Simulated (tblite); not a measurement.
# Geometry relaxation of Si$_{2}$PNH$_{7}$Cl (part 2 of 2)

Continued. System: Si$_{2}$PNH$_{7}$Cl, SMILES N[SiH](Cl)P[SiH3]. Method: GFN2-xTB geometry optimisation, gas phase (tblite 0.8.0). 

Geometry of the input (Å):
```
Si 0.2550  0.8625  1.2250
Cl 0.0418  2.9090  1.7507
N  1.6820  0.1643  2.1301
P  0.6047  0.6843  -0.9211
Si 2.6817  0.8349  -1.5499
H  -0.9340  0.1357  1.5642
H  2.3799  -0.3492  1.5570
H  2.0217  0.7049  2.9021
H  -0.3230  1.2862  -1.7355
H  2.9539  -0.1659  -2.5390
H  3.5360  0.6535  -0.4658
H  2.9080  2.1233  -2.1270
```

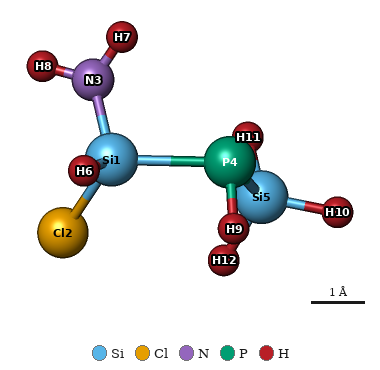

Figure 1. The geometry at step 120 of the log (ball-and-stick view, seen at a tilt; atoms are numbered from 1 in the order of the input).

### Trajectory as extended XYZ, continued
```
12
Properties=species:S:1:pos:R:3:forces:R:3 step=72 energy=-464.88895
Si    0.4411    0.9095    1.1114    0.0020   0.0100  -0.0150
Cl    0.7439    2.9056    1.2193   -0.0240   0.0070   0.0030
N     1.6947    0.2379    2.0734   -0.0020  -0.0080   0.0130
P     0.7294   -0.0451   -0.8888    0.0170   0.0070   0.0100
Si    2.5909    0.9923   -1.5729   -0.0240  -0.0340  -0.0060
H    -0.9432    0.6863    1.5406    0.0100   0.0020   0.0120
H     1.8812   -0.7499    2.0251   -0.0080   0.0160   0.0020
H     1.8711    0.5959    2.9977   -0.0080  -0.0190   0.0200
H    -0.1613    0.7739   -1.5504    0.0050   0.0000  -0.0030
H     2.9467    0.3636   -2.8453    0.0060   0.0090  -0.0150
H     3.6132    0.7430   -0.5579    0.0180   0.0000  -0.0230
H     2.4001    2.4307   -1.7614    0.0080   0.0090   0.0020
12
Properties=species:S:1:pos:R:3:forces:R:3 step=78 energy=-464.89087
Si    0.4468    0.9247    1.1127   -0.0520  -0.0070   0.0620
Cl    0.7205    2.9243    1.2393    0.0030  -0.0240  -0.0160
N     1.6908    0.2422    2.0815   -0.0140   0.0310   0.0050
P     0.7457   -0.0485   -0.8763   -0.0330  -0.0030   0.0060
Si    2.5918    0.9881   -1.5828    0.0810   0.0340  -0.0060
H    -0.9376    0.6900    1.5450    0.0370   0.0080  -0.0200
H     1.8676   -0.7460    2.0193    0.0140  -0.0160  -0.0030
H     1.8551    0.5788    3.0163   -0.0170  -0.0010   0.0040
H    -0.1451    0.7547   -1.5569   -0.0100  -0.0040   0.0110
H     2.9325    0.3671   -2.8641   -0.0060   0.0170  -0.0020
H     3.6333    0.7365   -0.5856   -0.0070  -0.0030  -0.0380
H     2.4065    2.4314   -1.7576    0.0040  -0.0320  -0.0010
12
Properties=species:S:1:pos:R:3:forces:R:3 step=84 energy=-464.89274
Si    0.4443    0.9315    1.1220    0.0470  -0.0210  -0.0270
Cl    0.7416    2.9264    1.2299    0.0110   0.0190  -0.0040
N     1.6740    0.2382    2.1008   -0.0110   0.0050   0.0040
P     0.7686   -0.0625   -0.8554    0.0410  -0.0040  -0.0130
Si    2.6007    0.9922   -1.5916   -0.0390   0.0090   0.0010
H    -0.9449    0.7244    1.5342   -0.0400  -0.0200   0.0110
H     1.8489   -0.7504    2.0308    0.0080   0.0040   0.0030
H     1.8370    0.5672    3.0382   -0.0220   0.0070   0.0090
H    -0.1370    0.7050   -1.5565   -0.0080   0.0150   0.0200
H     2.9164    0.4074   -2.8954   -0.0150  -0.0080  -0.0040
H     3.6679    0.7306   -0.6285    0.0110  -0.0100  -0.0020
H     2.3900    2.4336   -1.7377    0.0160   0.0050   0.0020
12
Properties=species:S:1:pos:R:3:forces:R:3 step=90 energy=-464.89522
Si    0.4490    0.9358    1.1254   -0.0160   0.0110   0.0040
Cl    0.7440    2.9349    1.2211    0.0010  -0.0320  -0.0020
N     1.6578    0.2427    2.1279    0.0060  -0.0010   0.0100
P     0.8041   -0.0690   -0.8394   -0.0330   0.0060   0.0020
Si    2.6095    1.0016   -1.6102    0.0160  -0.0160  -0.0220
H    -0.9454    0.7247    1.5324    0.0190   0.0040  -0.0340
H     1.8441   -0.7427    2.0425    0.0190   0.0070   0.0220
H     1.7734    0.5520    3.0788    0.0040  -0.0010   0.0220
H    -0.1315    0.6748   -1.5279    0.0210   0.0000  -0.0190
H     2.8796    0.4347   -2.9331   -0.0190  -0.0040   0.0020
H     3.7101    0.7081   -0.6925   -0.0200   0.0060  -0.0050
H     2.4129    2.4459   -1.7341    0.0030   0.0200   0.0190
12
Properties=species:S:1:pos:R:3:forces:R:3 step=96 energy=-464.89748
Si    0.4595    0.9397    1.1315    0.0140  -0.0210   0.0030
Cl    0.7932    2.9295    1.2114   -0.0050   0.0370   0.0040
N     1.6257    0.2434    2.1821   -0.0190  -0.0060  -0.0130
P     0.8566   -0.0939   -0.8097    0.0230   0.0120  -0.0270
Si    2.6124    1.0185   -1.6379   -0.0160   0.0130   0.0290
H    -0.9545    0.7620    1.4798    0.0180  -0.0060  -0.0040
H     1.8344   -0.7363    2.0847    0.0090  -0.0040   0.0290
H     1.7012    0.5369    3.1423   -0.0060   0.0060  -0.0090
H    -0.1067    0.5887   -1.5221    0.0070   0.0120   0.0030
H     2.7984    0.4944   -2.9907   -0.0070   0.0040  -0.0250
H     3.7587    0.6888   -0.7926   -0.0060  -0.0080   0.0060
H     2.4287    2.4718   -1.6880   -0.0120  -0.0390   0.0040
12
Properties=species:S:1:pos:R:3:forces:R:3 step=102 energy=-464.89845
Si    0.4666    0.9367    1.1269    0.0250   0.0040   0.0090
Cl    0.7936    2.9317    1.2025   -0.0060  -0.0250   0.0070
N     1.6252    0.2420    2.1871    0.0010   0.0080   0.0180
P     0.8568   -0.0951   -0.8164    0.0000   0.0010  -0.0030
Si    2.6131    1.0159   -1.6388   -0.0100  -0.0170  -0.0240
H    -0.9469    0.7571    1.4711   -0.0040  -0.0020   0.0040
H     1.8420   -0.7370    2.1028   -0.0090  -0.0100  -0.0140
H     1.6911    0.5401    3.1466   -0.0070   0.0260  -0.0060
H    -0.1029    0.6031   -1.5188    0.0070   0.0020  -0.0070
H     2.7924    0.5007   -2.9984   -0.0010   0.0180   0.0150
H     3.7598    0.6827   -0.7959    0.0010  -0.0080   0.0020
H     2.4169    2.4656   -1.6779    0.0030   0.0030  -0.0010
12
Properties=species:S:1:pos:R:3:forces:R:3 step=108 energy=-464.89882
Si    0.4748    0.9350    1.1263   -0.0090   0.0020  -0.0050
Cl    0.8064    2.9281    1.1989    0.0020  -0.0010   0.0050
N     1.6196    0.2412    2.2011   -0.0010  -0.0030  -0.0120
P     0.8691   -0.1038   -0.8132   -0.0080   0.0000   0.0030
Si    2.6123    1.0179   -1.6453    0.0070   0.0020  -0.0070
H    -0.9426    0.7657    1.4611   -0.0030  -0.0090   0.0020
H     1.8342   -0.7388    2.1191   -0.0050   0.0110   0.0160
H     1.6711    0.5452    3.1595    0.0080   0.0000  -0.0010
H    -0.0951    0.5854   -1.5185    0.0020  -0.0010   0.0020
H     2.7742    0.5254   -3.0139    0.0040   0.0000  -0.0030
H     3.7677    0.6741   -0.8182    0.0000  -0.0050  -0.0050
H     2.4160    2.4680   -1.6661    0.0020   0.0040   0.0050
12
Properties=species:S:1:pos:R:3:forces:R:3 step=114 energy=-464.89918
Si    0.4725    0.9322    1.1258    0.0000  -0.0040  -0.0050
Cl    0.8039    2.9247    1.2103   -0.0110   0.0020  -0.0060
N     1.6173    0.2457    2.2048    0.0090   0.0000   0.0030
P     0.8693   -0.1025   -0.8161    0.0150   0.0140  -0.0070
Si    2.6147    1.0165   -1.6528   -0.0120  -0.0020   0.0140
H    -0.9433    0.7497    1.4606   -0.0080   0.0060  -0.0040
H     1.8305   -0.7351    2.1360   -0.0030  -0.0100   0.0040
H     1.6694    0.5604    3.1598    0.0080   0.0020  -0.0010
H    -0.0927    0.5901   -1.5209   -0.0060  -0.0010   0.0010
H     2.7714    0.5341   -3.0259   -0.0040   0.0010   0.0040
H     3.7698    0.6595   -0.8314    0.0060  -0.0040  -0.0050
H     2.4249    2.4681   -1.6593    0.0040  -0.0040   0.0010
12
Properties=species:S:1:pos:R:3:forces:R:3 step=120 energy=-464.89943
Si    0.4716    0.9296    1.1250    0.0030   0.0080   0.0220
Cl    0.8012    2.9230    1.2143   -0.0100  -0.0060  -0.0080
N     1.6174    0.2456    2.2059   -0.0060   0.0090   0.0080
P     0.8723   -0.1016   -0.8167   -0.0040  -0.0240  -0.0050
Si    2.6150    1.0171   -1.6522    0.0220   0.0040   0.0000
H    -0.9465    0.7488    1.4543    0.0070   0.0020  -0.0020
H     1.8215   -0.7381    2.1497   -0.0050  -0.0040  -0.0040
H     1.6777    0.5719    3.1571    0.0030  -0.0010  -0.0190
H    -0.0919    0.5852   -1.5241   -0.0020   0.0050   0.0070
H     2.7670    0.5449   -3.0292   -0.0090  -0.0020  -0.0030
H     3.7762    0.6488   -0.8436   -0.0070   0.0040  -0.0010
H     2.4263    2.4683   -1.6497    0.0090   0.0070   0.0050
12
Properties=species:S:1:pos:R:3:forces:R:3 step=126 energy=-464.89977
Si    0.4717    0.9256    1.1260    0.0020   0.0000  -0.0140
Cl    0.7870    2.9207    1.2147    0.0030   0.0020  -0.0070
N     1.6150    0.2469    2.2119    0.0000  -0.0070  -0.0070
P     0.8801   -0.1043   -0.8163   -0.0030   0.0100   0.0080
Si    2.6197    1.0188   -1.6564   -0.0110   0.0000  -0.0130
H    -0.9473    0.7426    1.4465   -0.0080  -0.0070   0.0060
H     1.8094   -0.7396    2.1686   -0.0020   0.0100   0.0000
H     1.6796    0.5866    3.1575    0.0060  -0.0020   0.0070
H    -0.0894    0.5823   -1.5178    0.0110  -0.0030   0.0000
H     2.7490    0.5593   -3.0406   -0.0060   0.0070   0.0040
H     3.7879    0.6322   -0.8682    0.0050  -0.0010   0.0110
H     2.4450    2.4724   -1.6351    0.0050  -0.0090   0.0060
12
Properties=species:S:1:pos:R:3:forces:R:3 step=132 energy=-464.89993
Si    0.4707    0.9249    1.1249   -0.0120  -0.0050   0.0020
Cl    0.7850    2.9196    1.2111    0.0020   0.0070  -0.0050
N     1.6147    0.2475    2.2111   -0.0010   0.0000  -0.0020
P     0.8825   -0.1059   -0.8151    0.0040  -0.0040   0.0010
Si    2.6202    1.0184   -1.6569    0.0060  -0.0030   0.0120
H    -0.9491    0.7390    1.4452    0.0080  -0.0020   0.0020
H     1.7996   -0.7409    2.1763    0.0030  -0.0020  -0.0060
H     1.6882    0.5944    3.1534    0.0010   0.0040   0.0060
H    -0.0861    0.5786   -1.5186   -0.0030   0.0030  -0.0070
H     2.7403    0.5691   -3.0449   -0.0010   0.0020   0.0010
H     3.7901    0.6269   -0.8716   -0.0070  -0.0020  -0.0070
H     2.4515    2.4719   -1.6240   -0.0010   0.0020   0.0030
12
Properties=species:S:1:pos:R:3:forces:R:3 step=138 energy=-464.90002
Si    0.4697    0.9244    1.1256    0.0040   0.0030   0.0000
Cl    0.7839    2.9201    1.2038   -0.0030  -0.0030   0.0010
N     1.6113    0.2492    2.2157    0.0020   0.0030   0.0000
P     0.8872   -0.1080   -0.8122    0.0000  -0.0020  -0.0080
Si    2.6217    1.0189   -1.6569   -0.0040  -0.0030   0.0030
H    -0.9495    0.7356    1.4434   -0.0030   0.0040   0.0040
H     1.7965   -0.7393    2.1812    0.0040   0.0040   0.0000
H     1.6858    0.5981    3.1574   -0.0030  -0.0030  -0.0060
H    -0.0808    0.5745   -1.5192   -0.0020  -0.0030   0.0010
H     2.7285    0.5806   -3.0493    0.0010   0.0000  -0.0030
H     3.7966    0.6168   -0.8862    0.0030  -0.0040   0.0030
H     2.4567    2.4724   -1.6124    0.0010   0.0030   0.0050
12
Properties=species:S:1:pos:R:3:forces:R:3 step=144 energy=-464.90014
Si    0.4651    0.9215    1.1232    0.0080   0.0000  -0.0040
Cl    0.7688    2.9192    1.1974   -0.0030  -0.0050   0.0020
N     1.6198    0.2539    2.2046    0.0010  -0.0020  -0.0020
P     0.8746   -0.1054   -0.8205   -0.0080   0.0060   0.0140
Si    2.6211    1.0151   -1.6479    0.0040   0.0060  -0.0190
H    -0.9489    0.7246    1.4581   -0.0060   0.0030  -0.0050
H     1.8055   -0.7346    2.1738    0.0050   0.0020  -0.0070
H     1.6984    0.6049    3.1451   -0.0020   0.0040   0.0010
H    -0.0849    0.5902   -1.5266   -0.0020  -0.0030   0.0040
H     2.7335    0.5770   -3.0407    0.0040   0.0050   0.0070
H     3.7896    0.6066   -0.8706   -0.0020  -0.0040   0.0020
H     2.4650    2.4704   -1.6050    0.0000  -0.0110   0.0080
12
Properties=species:S:1:pos:R:3:forces:R:3 step=150 energy=-464.90045
Si    0.4542    0.9157    1.1222   -0.0090   0.0020   0.0050
Cl    0.7306    2.9166    1.1906   -0.0020   0.0160   0.0030
N     1.6267    0.2694    2.1972    0.0000   0.0050  -0.0020
P     0.8640   -0.1006   -0.8259    0.0130  -0.0040   0.0000
Si    2.6274    1.0055   -1.6420   -0.0210  -0.0090   0.0220
H    -0.9562    0.7033    1.4683    0.0170  -0.0030  -0.0120
H     1.8363   -0.7142    2.1636    0.0000   0.0010  -0.0010
H     1.7017    0.6226    3.1373    0.0020  -0.0070  -0.0030
H    -0.0834    0.6106   -1.5324   -0.0040  -0.0020   0.0050
H     2.7201    0.5900   -3.0418    0.0110   0.0040  -0.0140
H     3.7948    0.5638   -0.8801   -0.0120  -0.0030  -0.0030
H     2.4917    2.4608   -1.5662    0.0060   0.0010   0.0000
12
Properties=species:S:1:pos:R:3:forces:R:3 step=156 energy=-464.90095
Si    0.4360    0.9133    1.1191    0.0090   0.0140   0.0100
Cl    0.6561    2.9216    1.1805    0.0010   0.0070   0.0000
N     1.6447    0.2989    2.1723    0.0050  -0.0010   0.0030
P     0.8399   -0.0961   -0.8327   -0.0170  -0.0030  -0.0260
Si    2.6281    0.9842   -1.6226    0.0400   0.0180  -0.0160
H    -0.9600    0.6627    1.4911   -0.0060  -0.0080  -0.0110
H     1.8822   -0.6782    2.1319   -0.0010   0.0050  -0.0010
H     1.7207    0.6497    3.1129    0.0070  -0.0040   0.0110
H    -0.0876    0.6419   -1.5398    0.0020  -0.0160   0.0070
H     2.7162    0.6162   -3.0379   -0.0080   0.0020   0.0200
H     3.7887    0.4883   -0.8824   -0.0250  -0.0060   0.0000
H     2.5428    2.4410   -1.5016   -0.0050  -0.0080   0.0010
12
Properties=species:S:1:pos:R:3:forces:R:3 step=162 energy=-464.90140
Si    0.4297    0.9127    1.1146    0.0030  -0.0080  -0.0080
Cl    0.6158    2.9247    1.1679    0.0010   0.0000   0.0000
N     1.6568    0.3213    2.1605   -0.0010  -0.0020   0.0000
P     0.8274   -0.0979   -0.8404    0.0080   0.0120   0.0090
Si    2.6299    0.9745   -1.6106    0.0040   0.0060   0.0060
H    -0.9608    0.6383    1.4916    0.0020  -0.0020   0.0010
H     1.9118   -0.6511    2.1167   -0.0010   0.0000  -0.0040
H     1.7339    0.6702    3.1020   -0.0020   0.0040   0.0010
H    -0.0922    0.6485   -1.5469   -0.0080  -0.0010  -0.0010
H     2.7041    0.6493   -3.0356   -0.0040  -0.0010  -0.0040
H     3.7771    0.4256   -0.8889   -0.0020  -0.0020   0.0040
H     2.5742    2.4275   -1.4402    0.0000  -0.0060  -0.0030
12
Properties=species:S:1:pos:R:3:forces:R:3 step=164 energy=-464.90144
Si    0.4292    0.9127    1.1148    0.0000   0.0000  -0.0060
Cl    0.6137    2.9246    1.1693    0.0010   0.0050   0.0000
N     1.6580    0.3222    2.1585    0.0030  -0.0020   0.0030
P     0.8256   -0.0953   -0.8407    0.0000   0.0060  -0.0040
Si    2.6299    0.9745   -1.6099    0.0060   0.0020   0.0020
H    -0.9601    0.6365    1.4941   -0.0040  -0.0030   0.0010
H     1.9155   -0.6493    2.1121    0.0010  -0.0070  -0.0040
H     1.7335    0.6684    3.1010    0.0000   0.0050   0.0040
H    -0.0945    0.6510   -1.5475    0.0000  -0.0040   0.0040
H     2.7064    0.6442   -3.0339   -0.0030   0.0020   0.0010
H     3.7746    0.4262   -0.8836   -0.0020  -0.0020   0.0020
H     2.5760    2.4278   -1.4434   -0.0010  -0.0040  -0.0030
```

### Results in brief

- outcome: converged
- total energy: −464.9014 eV
- wall time: 4.2 s
- peak memory: 0.18 GiB

Hardware: one thread of Arm Neoverse V2. The host was shared with other jobs.
